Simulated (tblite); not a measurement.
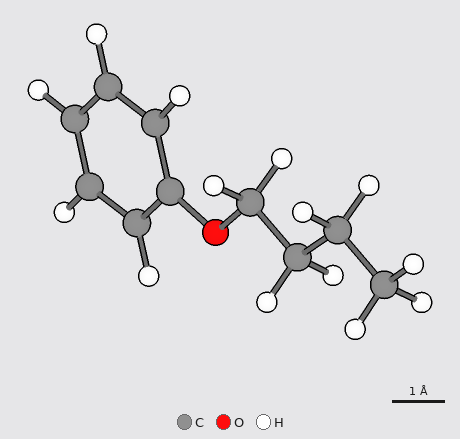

Starting structure of C$_{10}$H$_{14}$O. A ball-and-stick model, seen from a free direction.

Level of theory: tblite, GFN2-xTB geometry optimisation, gas phase.

```xyz
25

C    -4.4938   -0.0665   -0.0437
C    -3.1427    0.6103   -0.0215
C    -2.0026   -0.4261    0.0547
C    -0.6397    0.2526    0.0742
O     0.3452   -0.7878    0.1485
C     1.6512   -0.3947    0.1742
C     2.5783   -1.4403    0.2295
C     3.9551   -1.1812    0.2786
C     4.4132    0.1254    0.2602
C     3.4915    1.1797    0.2072
C     2.1189    0.9197    0.1600
H    -4.6050   -0.7156   -0.9173
H    -5.2989    0.6923   -0.0778
H    -4.6580   -0.6712    0.8515
H    -3.0867    1.2800    0.8596
H    -3.0256    1.2308   -0.8935
H    -2.1256   -1.0544    0.9419
H    -2.0678   -1.1046   -0.8108
H    -0.5661    0.8893    0.9754
H    -0.4987    0.8453   -0.8200
H     2.2187   -2.4642    0.2497
H     4.6536   -2.0083    0.3195
H     5.4812    0.3410    0.3036
H     3.8468    2.2003    0.1900
H     1.4465    1.7725    0.1217
```

Predict the outcome.

Answer. O5 moves most after the best rigid fit: 0.029 Å. Largest moves by element: O 0.029 Å, H 0.028 Å, C 0.019 Å. Near-neighbour distances that change, for instance: C7–C8 1.402 → 1.379 Å, C4–O5 1.435 → 1.412 Å, C1–H13 1.107 → 1.088 Å, C4–H20 1.082 → 1.100 Å. Among the angles between lasting bonds that change: C4–O5–C6 116.7° → 118.9°. The energy falls by 0.080 eV in 17 geometry steps. The run took 0.72 s on 2 threads of Intel(R) Xeon(R) Processor @ 2.50GHz (shared host).

The structure at the end:

```xyz
25

C    -4.5032   -0.0661   -0.0404
C    -3.1328    0.5998   -0.0098
C    -2.0045   -0.4262    0.0538
C    -0.6371    0.2487    0.0845
O     0.3497   -0.7598    0.1422
C     1.6606   -0.3948    0.1791
C     2.5829   -1.4418    0.2356
C     3.9359   -1.1792    0.2773
C     4.3966    0.1285    0.2631
C     3.4867    1.1667    0.2061
C     2.1244    0.9159    0.1639
H    -4.5953   -0.7096   -0.9124
H    -5.2901    0.6834   -0.0818
H    -4.6536   -0.6728    0.8495
H    -3.0690    1.2603    0.8583
H    -3.0096    1.2167   -0.9033
H    -2.1111   -1.0445    0.9465
H    -2.0496   -1.0860   -0.8141
H    -0.5627    0.9044    0.9643
H    -0.5030    0.8614   -0.8189
H     2.2089   -2.4534    0.2450
H     4.6384   -1.9984    0.3209
H     5.4558    0.3339    0.2945
H     3.8329    2.1901    0.1932
H     1.4380    1.7470    0.1184
```
